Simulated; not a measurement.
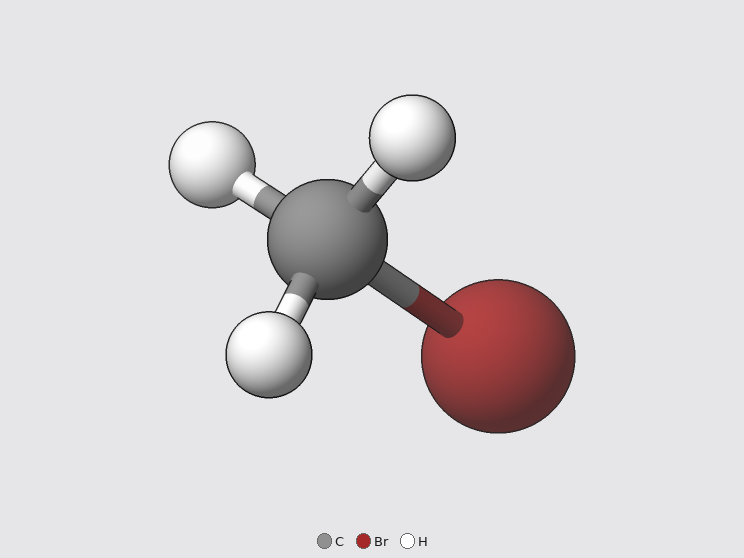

Computed geometry: PBE0-D4/def2-TZVP optimisation. No frequency run is at hand to confirm it as a minimum. Method: RKS PBE0-D4/def2-TZVPP.

Computed properties:

The species is CH₃Br (`CBr`).
- HOMO energy (Kohn–Sham orbital): −7.94 eV
- LUMO energy (Kohn–Sham orbital): 0.07 eV
- HOMO–LUMO gap: 8.01 eV

Timing: the PBE0-D4/def2-TZVPP run behind this (5 atoms in its input) took 1.5 s (wall time) on 2 threads of Arm Neoverse V1. The host was shared, and the program was a development build.
